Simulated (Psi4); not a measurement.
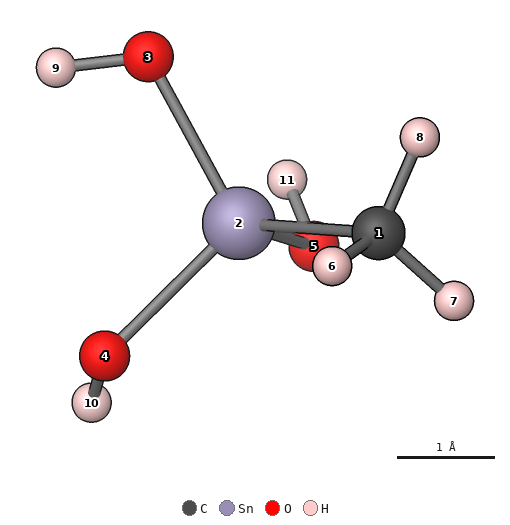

*The structure as given in the input (ball-and-stick view, seen at a tilt; atoms are numbered from 1 in the order of the input). Sticks mark near contacts.*

Bond lengths as drawn: C–H 1.09 Å, C–Sn 2.11 Å, H–O 0.96 Å and O–Sn 1.96 Å.

Single-point calculation, with input and output: CH₆O₃Sn

CH₆O₃Sn, computed with CCSD/def2-SVP, RHF, core potentials def2 (Psi4 1.11).

The geometry comes from this level: PBE0-D4/def2-TZVP.

### Input (ch6o3sn_ase.py)
```python
import numpy as np
from ase.calculators.psi4 import Psi4
from ase.io import read

atoms = read('ch6o3sn.xyz')
calc = Psi4(atoms=atoms, method='ccsd', basis='def2-SVP', memory='2200MB', num_threads=1, charge=0, multiplicity=1, label='psi4-calc')
calc.psi4.set_options({'puream': True, 'e_convergence': 1e-09, 'd_convergence': 1e-08, 'scf_type': 'pk', 'num_frozen_docc': 8})
atoms.calc = calc

print(f'energy: {atoms.get_potential_energy():.6f} eV')
```

### File ch6o3sn.xyz
```
11
CH6O3Sn
C     -1.634780     0.821450     0.161210
Sn     0.242220    -0.121540    -0.023890
O      0.658370    -1.274060     1.505120
O      1.718000     1.160190    -0.160160
O      0.358560    -1.259930    -1.614460
H     -1.512400     1.751180     0.714920
H     -2.026840     1.031120    -0.832930
H     -2.314250     0.158830     0.695300
H      1.532360    -1.093390     1.861260
H      2.293460     0.964390    -0.904370
H      0.685300    -2.138250    -1.402000
```

Hardware: 1 thread of Intel Xeon (Granite Rapids), 32 GiB of memory available, shared host.

Command:
```bash
python ch6o3sn_ase.py
```

### What the program printed
```
=> Loading Basis Set <=

    Name: DEF2-SVP
    Role: ORBITAL
    Keyword: BASIS

    !!!  WARNING: ECP capability is in beta. Please check occupations closely.  !!!

         ---------------------------------------------------------
                                   SCF
                              RHF Reference
                        1 Threads,   2098 MiB Core
         ---------------------------------------------------------

  ==> Geometry <==

    Molecular point group: c1
    Full point group: C1

    Geometry (in Angstrom), charge = 0, multiplicity = 1:

       Center              X                  Y                   Z               Mass
    ------------   -----------------  -----------------  -----------------  -----------------
         C           -1.913467481057     0.961339362627     0.188678680498    12.000000000000
         SN          -0.036467481057     0.018349362627     0.003578680498   119.902201630000
         O            0.379682518943    -1.134170637373     1.532588680498    15.994914619570
         O            1.439312518943     1.300079362627    -0.132691319502    15.994914619570
         O            0.079872518943    -1.120040637373    -1.586991319502    15.994914619570
         H           -1.791087481057     1.891069362627     0.742388680498     1.007825032230
         H           -2.305527481057     1.171009362627    -0.805461319502     1.007825032230
         H           -2.592937481057     0.298719362627     0.722768680498     1.007825032230
         H            1.253672518943    -0.953500637373     1.888728680498     1.007825032230
         H            2.014772518943     1.104279362627    -0.876901319502     1.007825032230
         H            0.406612518943    -1.998360637373    -1.374531319502     1.007825032230

  Running in c1 symmetry.

  Rotational constants: A =      0.09753  B =      0.08824  C =      0.08823 [cm^-1]
  Rotational constants: A =   2923.80001  B =   2645.44770  C =   2645.17959 [MHz]
  Nuclear repulsion =  302.222051701947294

  Charge       = 0
  Multiplicity = 1
  Electrons    = 58
  Nalpha       = 29
  Nbeta        = 29

  ==> Algorithm <==

  SCF Algorithm Type is PK.
  DIIS enabled.
  MOM disabled.
  Fractional occupation disabled.
  Guess Type is SAD.
  Energy threshold   = 1.00e-09
  Density threshold  = 1.00e-08
  Integral threshold = 1.00e-12

  ==> Primary Basis <==

  Basis Set: DEF2-SVP
    Blend: DEF2-SVP
    Number of shells: 52
    Number of basis functions: 112
    Number of Cartesian functions: 118
    Spherical Harmonics?: true
    Max angular momentum: 2

  Core potential: DEF2-SVP
    Number of shells: 4
    Number of ECP primitives: 18
    Number of ECP core electrons: 28
    Max angular momentum: 3

  ==> Integral Setup <==

  Using in-core PK algorithm.
   Calculation information:
      Number of atoms:                  11
      Number of AO shells:              52
      Number of primitives:            101
      Number of atomic orbitals:       118
      Number of basis functions:       112

      Integral cutoff                 1.00e-12
      Number of threads:                 1

  Performing in-core PK
  Using 40049912 doubles for integral storage.
  We computed 816211 shell quartets total.
  Whereas there are 950131 unique shell quartets.

  ==> DiskJK: Disk-Based J/K Matrices <==

    J tasked:                  Yes
    K tasked:                  Yes
    wK tasked:                  No
    Memory [MiB]:             1573
    Schwarz Cutoff:          1E-12

  Minimum eigenvalue in the overlap matrix is 1.3355682062E-02.
  Reciprocal condition number of the overlap matrix is 2.5644395731E-03.
    Using symmetric orthogonalization.

  ==> Pre-Iterations <==

  SCF Guess: Superposition of Atomic Densities via on-the-fly atomic UHF (no occupation information).

   -------------------------
    Irrep   Nso     Nmo
   -------------------------
     A        112     112
   -------------------------
    Total     112     112
   -------------------------

  ==> Iterations <==

                        Total Energy        Delta E     RMS |[F,P]|

   @RHF iter SAD:  -476.06654396052647   -4.76067e+02   0.00000e+00
   @RHF iter   1:  -478.81177104359762   -2.74523e+00   7.59754e-03 DIIS/ADIIS
   @RHF iter   2:  -479.01466773137332   -2.02897e-01   4.83182e-03 DIIS/ADIIS
   @RHF iter   3:  -479.12094202836738   -1.06274e-01   4.58894e-04 DIIS/ADIIS
   @RHF iter   4:  -479.12275031669384   -1.80829e-03   1.57454e-04 DIIS/ADIIS
   @RHF iter   5:  -479.12301506239658   -2.64746e-04   3.82972e-05 DIIS
   @RHF iter   6:  -479.12303265010746   -1.75877e-05   9.82556e-06 DIIS
   @RHF iter   7:  -479.12303436983240   -1.71972e-06   2.58082e-06 DIIS
   @RHF iter   8:  -479.12303448326952   -1.13437e-07   9.48639e-07 DIIS
   @RHF iter   9:  -479.12303449395512   -1.06856e-08   3.91353e-07 DIIS
   @RHF iter  10:  -479.12303449574227   -1.78716e-09   9.47664e-08 DIIS
   @RHF iter  11:  -479.12303449593304   -1.90767e-10   2.24728e-08 DIIS
   @RHF iter  12:  -479.12303449594452   -1.14824e-11   5.48724e-09 DIIS
  Energy and wave function converged.

  ==> Post-Iterations <==

    Orbital Energies [Eh]
    ---------------------

    Doubly Occupied:

       1A    -20.538037     2A    -20.538028     3A    -20.538022
       4A    -11.250301     5A     -5.893100     6A     -4.085037
       7A     -4.085036     8A     -4.082929     9A     -1.383163
      10A     -1.383159    11A     -1.360762    12A     -1.350447
      13A     -1.350444    14A     -1.283736    15A     -1.242961
      16A     -1.242959    17A     -0.947014    18A     -0.699240
      19A     -0.646699    20A     -0.646683    21A     -0.580808
      22A     -0.580800    23A     -0.566267    24A     -0.511332
      25A     -0.508168    26A     -0.508146    27A     -0.474047
      28A     -0.474036    29A     -0.438823

    Virtual:

      30A      0.114242    31A      0.166609    32A      0.166620
      33A      0.174419    34A      0.244954    35A      0.244963
      36A      0.255001    37A      0.255005    38A      0.256988
      39A      0.297460    40A      0.367714    41A      0.452139
      42A      0.452158    43A      0.456592    44A      0.555611
      45A      0.555640    46A      0.629093    47A      0.716743
      48A      0.716763    49A      0.814620    50A      0.814674
      51A      0.860877    52A      0.878215    53A      0.903828
      54A      0.903831    55A      0.935061    56A      0.935075
      57A      0.947977    58A      1.074121    59A      1.263957
      60A      1.263991    61A      1.271390    62A      1.332892
      63A      1.345018    64A      1.345059    65A      1.367213
      66A      1.367252    67A      1.433786    68A      1.531334
      69A      1.531463    70A      1.579697    71A      1.579708
      72A      1.689851    73A      1.734372    74A      1.760300
      75A      1.760314    76A      1.777476    77A      1.903514
      78A      1.918911    79A      1.918957    80A      2.015793
      81A      2.015804    82A      2.044471    83A      2.264345
      84A      2.264368    85A      2.474478    86A      2.577258
      87A      2.577270    88A      2.584846    89A      2.731780
      90A      2.731788    91A      3.024420    92A      3.045778
      93A      3.045867    94A      3.051794    95A      3.127186
      96A      3.185046    97A      3.185069    98A      3.251491
      99A      3.251507   100A      3.344151   101A      3.356667
     102A      3.356685   103A      3.367104   104A      3.381646
     105A      3.381675   106A      4.127201   107A      4.131498
     108A      4.131507   109A     16.016668   110A     16.017043
     111A     16.095677   112A     52.647164

    Final Occupation by Irrep:
              A
    DOCC [    29 ]
    NA   [    29 ]
    NB   [    29 ]

  @RHF Final Energy:  -479.12303449594452

   => Energetics <=

    Nuclear Repulsion Energy =            302.2220517019472936
    One-Electron Energy =               -1344.3098019675076102
    Two-Electron Energy =                 562.9647157696158501
    Total Energy =                       -479.1230344959444665

Computation Completed

Properties will be evaluated at   0.000000,   0.000000,   0.000000 [a0]

Properties computed using the SCF density matrix

 Multipole Moments:

 ------------------------------------------------------------------------------------
     Multipole            Electronic (a.u.)      Nuclear  (a.u.)        Total (a.u.)
 ------------------------------------------------------------------------------------

 L = 1.  Multiply by 2.5417464519 to convert [e a0] to [Debye]
 Dipole X            :          0.1544621           -0.2015278           -0.0470657
 Dipole Y            :         -0.0749072            0.0980447            0.0231375
 Dipole Z            :         -0.0166438            0.0208691            0.0042253
 Magnitude           :                                                    0.0526153

 ------------------------------------------------------------------------------------

	total time  =          4 seconds =       0.07 minutes
 MINTS: Wrapper to libmints.

   Calculation information:
      Number of threads:                 1
      Number of atoms:                  11
      Number of AO shells:              52
      Number of SO shells:              52
      Number of primitives:            101
      Number of atomic orbitals:       118
      Number of basis functions:       112

      Number of irreps:                  1
      Integral cutoff                 1.00e-12
      Number of functions per irrep: [ 112 ]

 OEINTS: Overlap, kinetic, potential, dipole, and quadrupole integrals
         stored in file 35.

      Computing two-electron integrals...done
      Computed 16360537 non-zero two-electron integrals.
        Stored in file 33.

	Wfn Parameters:
	--------------------
	Wavefunction         = CCSD
	Number of irreps     = 1
	Number of MOs        = 112
	Number of active MOs = 104
	AO-Basis             = NONE
	Semicanonical        = false
	Reference            = RHF
	Print Level          = 1

	IRREP	# MOs	# FZDC	# DOCC	# SOCC	# VIRT	# FZVR
	-----	-----	------	------	------	------	------
	 A	   112	    8	    21	    0	    83	    0
	Transforming integrals...
	IWL integrals will be deleted.
	(OO|OO)...
	Presorting SO-basis two-electron integrals.
	Sorting File: SO Ints (nn|nn) nbuckets = 1
	Constructing frozen core operators
	Starting first half-transformation.
	Sorting half-transformed integrals.
	First half integral transformation complete.
	Starting second half-transformation.
	Two-electron integral transformation complete.
	(OO|OV)...
	Starting second half-transformation.
	Two-electron integral transformation complete.
	(OO|VV)...
	Starting second half-transformation.
	Two-electron integral transformation complete.
	(OV|OO)...
	Starting first half-transformation.
	Sorting half-transformed integrals.
	First half integral transformation complete.
	Starting second half-transformation.
	Two-electron integral transformation complete.
	(OV|OV)...
	Starting second half-transformation.
	Two-electron integral transformation complete.
	(OV|VV)...
	Starting second half-transformation.
	Two-electron integral transformation complete.
	(VV|OO)...
	Starting first half-transformation.
	Sorting half-transformed integrals.
	First half integral transformation complete.
	Starting second half-transformation.
	Two-electron integral transformation complete.
	(VV|OV)...
	Starting second half-transformation.
	Two-electron integral transformation complete.
	(VV|VV)...
	Starting second half-transformation.
	Two-electron integral transformation complete.
	Frozen core energy     =   -494.28299059880800

	Size of irrep 0 of <ab|cd> integrals:     47.458 (MW) /    379.667 (MB)
	Total:                                    47.458 (MW) /    379.667 (MB)

	Size of irrep 0 of <ia|bc> integrals:     12.008 (MW) /     96.060 (MB)
	Total:                                    12.008 (MW) /     96.060 (MB)

	Size of irrep 0 of tijab amplitudes:       3.038 (MW) /     24.304 (MB)
	Total:                                     3.038 (MW) /     24.304 (MB)

	Nuclear Rep. energy          =    302.22205170194729
	SCF energy                   =   -479.12303449594452
	One-electron energy          =   -537.76480193169130
	Two-electron energy          =    250.70270633260469
	Reference energy             =   -479.12303449594731

	total time  =          9 seconds =       0.15 minutes
            **************************
            *                        *
            *        CCENERGY        *
            *                        *
            **************************

    Nuclear Rep. energy (wfn)     =  302.222051701947294
    SCF energy          (wfn)     = -479.123034495944523
    Reference energy    (file100) = -479.123034495947309

    Input parameters:
    -----------------
    Wave function   =     CCSD
    Reference wfn   =     RHF
    Brueckner       =     No
    Memory (Mbytes) =     2200.0
    Maxiter         =     50
    R_Convergence   =     1.0e-07
    E_Convergence   =     1.0e-09
    Restart         =     Yes
    DIIS            =     Yes
    AO Basis        =     NONE
    ABCD            =     NEW
    Cache Level     =     2
    Cache Type      =     LOW
    Print Level     =     1
    Num. of threads =     1
    # Amps to Print =     10
    Print MP2 Amps? =     No
    Analyze T2 Amps =     No
    Print Pair Ener =     No
    Local CC        =     No
    SCS-MP2         =     False
    SCSN-MP2        =     False
    SCS-CCSD        =     False

MP2 correlation energy -0.8290533053895383
                Solving CC Amplitude Equations
                ------------------------------
  Iter             Energy              RMS        T1Diag      D1Diag    New D1Diag    D2Diag
  ----     ---------------------    ---------   ----------  ----------  ----------   --------
     0        -0.829053305389538    0.000e+00    0.000000    0.000000    0.000000    0.135508
     1        -0.835374240894309    8.480e-02    0.009588    0.032509    0.032509    0.134728
     2        -0.854410874373431    3.049e-02    0.009518    0.030928    0.030928    0.144383
     3        -0.860694873314212    1.395e-02    0.011358    0.037843    0.037843    0.148429
     4        -0.860542916280997    3.063e-03    0.011695    0.038953    0.038953    0.149375
     5        -0.860553696382975    1.302e-03    0.011829    0.039446    0.039446    0.149647
     6        -0.860579443779021    4.334e-04    0.011882    0.039618    0.039618    0.149704
     7        -0.860566659111366    1.542e-04    0.011893    0.039643    0.039643    0.149686
     8        -0.860562981151401    4.808e-05    0.011896    0.039644    0.039644    0.149682
     9        -0.860564385916580    1.805e-05    0.011897    0.039643    0.039643    0.149681
    10        -0.860563114938347    8.066e-06    0.011897    0.039641    0.039641    0.149681
    11        -0.860563176875360    3.316e-06    0.011897    0.039639    0.039639    0.149681
    12        -0.860563074268960    1.530e-06    0.011897    0.039638    0.039638    0.149681
    13        -0.860563081987570    5.543e-07    0.011897    0.039638    0.039638    0.149681
    14        -0.860563086438632    1.822e-07    0.011897    0.039638    0.039638    0.149681
    15        -0.860563090678938    7.204e-08    0.011897    0.039638    0.039638    0.149681
    16        -0.860563091128703    2.454e-08    0.011897    0.039638    0.039638    0.149681
    17        -0.860563090857435    1.047e-08    0.011897    0.039638    0.039638    0.149681

    Iterations converged.

    Largest TIA Amplitudes:
             16   1         0.0231292284
             17   2        -0.0231123699
             14   0         0.0206658629
             15   3         0.0168313960
             14   3        -0.0166248949
             15   9        -0.0158277070
              9   0         0.0144102519
             14   9         0.0135756140
             20  27         0.0130107953
              9   8         0.0123345448

    Largest TIjAb Amplitudes:
     20  20   8   8        -0.0281627273
     13  13   5   5        -0.0231521896
     12  12   4   4        -0.0231342026
     20  20   0   0        -0.0203232402
     20  20   0   8        -0.0200621684
     20  20   8   0        -0.0200621684
     13  13  24  24        -0.0158762002
     12  12  23  23        -0.0158759279
     13  13   5  24        -0.0148468418
     13  13  24   5        -0.0148468418

    SCF energy       (wfn)                    = -479.123034495944523
    Reference energy (file100)                = -479.123034495947309

    Opposite-spin MP2 correlation energy      =   -0.613325073469497
    Same-spin MP2 correlation energy          =   -0.215728231920041
    Singles MP2 correlation energy            =   -0.000000000000000
    MP2 correlation energy                    =   -0.829053305389538
      * MP2 total energy                      = -479.952087801336859

    Opposite-spin CCSD correlation energy     =   -0.669441312167929
    Same-spin CCSD correlation energy         =   -0.191121778689506
    Singles CCSD correlation energy           =    0.000000000000000
    CCSD correlation energy                   =   -0.860563090857435
      * CCSD total energy                     = -479.983597586804763
```

### Standard output
```
energy: -13061.018959 eV
```

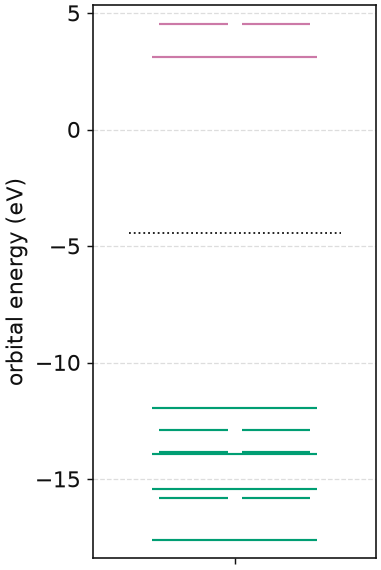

*Orbital energies near the frontier (SCF reference); the dotted line parts filled from empty levels, and levels within 0.02 eV of each other stand side by side.*

Highest filled −11.94 eV, lowest empty 3.11 eV, 15.05 eV apart.

### Summary

| quantity | value |
| --- | --- |
| outcome | converged |
| total energy | −479.983598 hartree |
| SCF energy | −479.123034 hartree |
| MP2 energy | −479.952088 hartree |
| CCSD energy | −479.983598 hartree |
| correlation energy | −0.860563 hartree |
| basis functions | 112 |
| T1 diagnostic | 0.012 |
| HOMO of the SCF reference | −11.94 eV |
| LUMO of the SCF reference | 3.11 eV |
| wall time | 72 s |
| peak memory | 1.1 GiB |
